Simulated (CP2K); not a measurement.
# AlSiH2F3 (SMILES F[Si](F)(F)[AlH2]) at GFN2-xTB

What is the energy difference between two shapes of AlSiH2F3 at GFN2-xTB? 

The calculation is run with CP2K 2026.2.

3 further runs of the same task are left out: 2 that didn't finish, 1 set aside as unsound or not needed.

## 1. Starting point

AlSiH2F3: 7 atoms, total charge 0, spin state singlet. As SMILES, `F[Si](F)(F)[AlH2]`. Geometry: a GFN2-xTB relaxation, a rough one for these elements and not checked as a minimum.

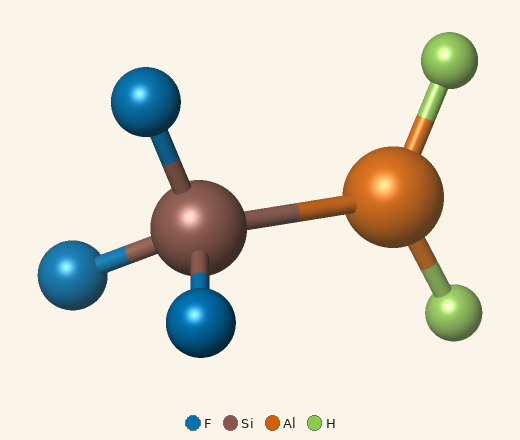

The structure, seen from a chosen angle (fluorine blue, silicon brown, aluminium orange, hydrogen green).

## 2. Energy and forces at GFN2-xTB

gas.inp

```
&GLOBAL
 PROJECT_NAME gas
 RUN_TYPE ENERGY_FORCE
 PRINT_LEVEL MEDIUM
&END GLOBAL

&FORCE_EVAL
 METHOD Quickstep
 &DFT
  CHARGE 0
  MULTIPLICITY 1
  &QS
   METHOD XTB
   EPS_DEFAULT 1.0E-10
   &XTB
    GFN_TYPE TBLITE
    &TBLITE
     METHOD GFN2
    &END TBLITE
    CHECK_ATOMIC_CHARGES F
   &END XTB
  &END QS
  ! isolated system
  &POISSON
   PERIODIC NONE
   POISSON_SOLVER ANALYTIC
  &END POISSON
  ! self-consistent field
  &SCF
   SCF_GUESS ATOMIC
   EPS_SCF 1.0E-06
   MAX_SCF 150
   ADDED_MOS 4
   &DIAGONALIZATION
    ALGORITHM STANDARD
   &END DIAGONALIZATION
   &MIXING
    METHOD DIRECT_P_MIXING
    ALPHA 0.4
   &END MIXING
   &SMEAR ON
    METHOD FERMI_DIRAC
    ELECTRONIC_TEMPERATURE [K] 300
   &END SMEAR
  &END SCF
  &PRINT
   &MOMENTS
    PERIODIC F
    REFERENCE COM
    MAX_MOMENT 1
   &END MOMENTS
   &MO ON
    ENERGIES T
    OCCUPATION_NUMBERS T
    NDIGITS 6
    &EACH
     QS_SCF 0
    &END EACH
    ADD_LAST NUMERIC
   &END MO
   &HIRSHFELD OFF
   &END HIRSHFELD
  &END PRINT
 &END DFT
 &SUBSYS
  &CELL
   ABC [angstrom] 13.2 14.5 14
   PERIODIC NONE
  &END CELL
  &COORD
   F      6.781480     6.406370     8.995890
   Si     6.668750     6.466090     7.396960
   F      6.039810     5.019780     7.105190
   F      8.201560     6.213620     6.998180
   Al     5.524910     8.451080     6.539710
   H      4.998440     9.480220     7.581430
   H      5.357820     8.623100     5.004110
  &END COORD
 &END SUBSYS
 ! extra output
 &PRINT
  &FORCES ON
  &END FORCES
 &END PRINT
&END FORCE_EVAL
```

Started as:

```console
$ OMP_NUM_THREADS=1 cp2k.psmp gas.inp > gas.out
```

Standard output:

```text
CP2K| version string:                                       CP2K version 2026.2
[...]
 GLOBAL| Method name                                                        CP2K
[...]
 GLOBAL| Run type                                                   ENERGY_FORCE
[...]
                             - Atoms:                                          7
[...]
                             - Spherical basis functions:                     32
[...]
 Number of electrons:                                                         30
[...]
  *** SCF run converged in    15 steps ***
[...]
  Fermi energy:                                                -0.30979629076448
[...]
 TB_DIPOLE| Moment [Debye]         -1.67329370       2.90173580      -1.44253746
 TB_DIPOLE| Derivative [a.u.]       0.00000000       0.00000000       0.00000000
[...]
 ENERGY| Total FORCE_EVAL ( QS ) energy [hartree]            -18.183418782716736
 FORCES| Atomic forces [hartree/bohr]
 FORCES|   Atom     x               y               z               |f|
 FORCES|      1 -2.62843670E-05  2.14043028E-05 -8.68950525E-05   9.32725162E-05
 FORCES|      2  1.02315452E-04 -2.08462507E-04  7.83899561E-05   2.45091929E-04
 FORCES|      3  1.89768929E-05  8.90003158E-05  2.49815717E-05   9.43676724E-05
 FORCES|      4 -6.17677252E-05  3.95338512E-05  8.70897456E-06   7.38513609E-05
 FORCES|      5 -7.68181560E-05  1.00820150E-04  5.68930966E-05   1.38933639E-04
 FORCES|      6  4.36923279E-05 -5.98862887E-05 -5.81283765E-05   9.42034779E-05
 FORCES|      7 -1.14424612E-07  1.75901763E-05 -2.39501700E-05   2.97159559E-05
 FORCES| Sum     7.66395411E-18  7.76559806E-17  6.92534138E-18
 FORCES| Total atomic force                                       7.83399507E-17
[...]
```

It took 0.3 s on 1 thread of Arm Neoverse V1, shared host.

## 3. The distorted shape

run.inp

```
&GLOBAL
 PROJECT run
 RUN_TYPE ENERGY_FORCE
 PRINT_LEVEL MEDIUM
&END GLOBAL

&FORCE_EVAL
 METHOD QUICKSTEP
 &DFT
  CHARGE 0
  MULTIPLICITY 1
  # Quickstep
  &QS
   METHOD XTB
   EPS_DEFAULT 1.0E-10
   &XTB
    GFN_TYPE TBLITE
    &TBLITE
     METHOD GFN2
    &END TBLITE
    CHECK_ATOMIC_CHARGES F
   &END XTB
  &END QS
  # no periodic images
  &POISSON
   PERIODIC NONE
   POISSON_SOLVER ANALYTIC
  &END POISSON
  &SCF
   SCF_GUESS ATOMIC
   EPS_SCF 1.0E-06
   MAX_SCF 150
   ADDED_MOS 4
   &DIAGONALIZATION
    ALGORITHM STANDARD
   &END DIAGONALIZATION
   &MIXING
    METHOD DIRECT_P_MIXING
    ALPHA 0.4
   &END MIXING
   &SMEAR ON
    METHOD FERMI_DIRAC
    ELECTRONIC_TEMPERATURE [K] 300
   &END SMEAR
  &END SCF
  # extra output
  &PRINT
   &MOMENTS
    PERIODIC F
    REFERENCE COM
    MAX_MOMENT 1
   &END MOMENTS
   &MO ON
    ENERGIES T
    OCCUPATION_NUMBERS T
    NDIGITS 6
    &EACH
     QS_SCF 0
    &END EACH
    ADD_LAST NUMERIC
   &END MO
   &HIRSHFELD OFF
   &END HIRSHFELD
  &END PRINT
 &END DFT
 # structure
 &SUBSYS
  # vacuum box
  &CELL
   ABC [angstrom] 13.2 14.4 14
   PERIODIC NONE
  &END CELL
  &COORD
   F      6.798583     6.380631     8.977691
   Si     6.685345     6.439711     7.385459
   F      6.045667     4.986483     7.052738
   F      8.175273     6.181503     6.957753
   Al     5.531034     8.373837     6.514424
   H      5.024727     9.413517     7.547164
   H      5.391394     8.589743     5.022309
  &END COORD
 &END SUBSYS
 &PRINT
  &FORCES ON
  &END FORCES
 &END PRINT
&END FORCE_EVAL
```

Started as:

```console
$ OMP_NUM_THREADS=1 cp2k.psmp run.inp > run.out
```

Standard output:

```text
CP2K| version string:                                       CP2K version 2026.2
[...]
 GLOBAL| Method name                                                        CP2K
[...]
 GLOBAL| Run type                                                   ENERGY_FORCE
[...]
                             - Atoms:                                          7
[...]
                             - Spherical basis functions:                     32
[...]
 Number of electrons:                                                         30
[...]
  *** SCF run converged in    15 steps ***
[...]
  Fermi energy:                                                -0.31102483259172
[...]
 TB_DIPOLE| Moment [Debye]         -1.46318714       2.80775250      -1.39406376
 TB_DIPOLE| Derivative [a.u.]       0.00000000       0.00000000       0.00000000
[...]
 ENERGY| Total FORCE_EVAL ( QS ) energy [hartree]            -18.181893924585165
 FORCES| Atomic forces [hartree/bohr]
 FORCES|   Atom     x               y               z               |f|
 FORCES|      1  6.22176406E-04 -1.03308237E-03  3.04540881E-03   3.27549652E-03
 FORCES|      2 -2.06494458E-02 -8.82411367E-03 -4.68732332E-04   2.24607280E-02
 FORCES|      3  2.93967320E-03  7.01428398E-03  3.16193516E-03   8.23648543E-03
 FORCES|      4  1.95078202E-02 -2.77541892E-03 -4.32485431E-03   2.01733082E-02
 FORCES|      5 -2.56001377E-04  5.33814922E-03  7.23089049E-03   8.99150439E-03
 FORCES|      6 -1.04632486E-03  2.52553056E-04  9.62921639E-04   1.44422880E-03
 FORCES|      7 -1.11789780E-03  2.76287086E-05 -9.60756946E-03   9.67242729E-03
 FORCES| Sum     1.31188463E-16  2.35000821E-16  9.54097912E-17
 FORCES| Total atomic force                                       2.85550043E-16
[...]
```

Run time: 0.3 s. Hardware: 1 thread of Arm Neoverse V1, shared host.

## 4. Results

Level: GFN2-xTB.

| quantity | value |
| --- | --- |
| first shape: total energy | -18.18342 Eh |
| first shape: dipole moment (from atomic charges alone) | 3.65 D |
| first shape: HOMO energy | -11.67 eV |
| first shape: LUMO energy | -7.53 eV |
| first shape: HOMO–LUMO gap | 4.14 eV |
| first shape: largest force on an atom | 0.013 eV/Å |
| distorted shape: total energy | -18.18189 Eh |
| distorted shape: dipole moment (from atomic charges alone) | 3.46 D |
| distorted shape: HOMO energy | -11.66 eV |
| distorted shape: LUMO energy | -7.57 eV |
| distorted shape: HOMO–LUMO gap | 4.09 eV |
| distorted shape: largest force on an atom | 1.155 eV/Å |
| energy change with the atoms displaced | 0.041 eV |

**Reading.** With the atoms displaced the energy rises by 0.04 eV (1.0 kcal/mol). The dipole (first shape) comes from point charges on the atoms alone, without atomic dipoles, so it is partial. The dipole (distorted shape) comes from point charges on the atoms alone, without atomic dipoles, so it is partial.
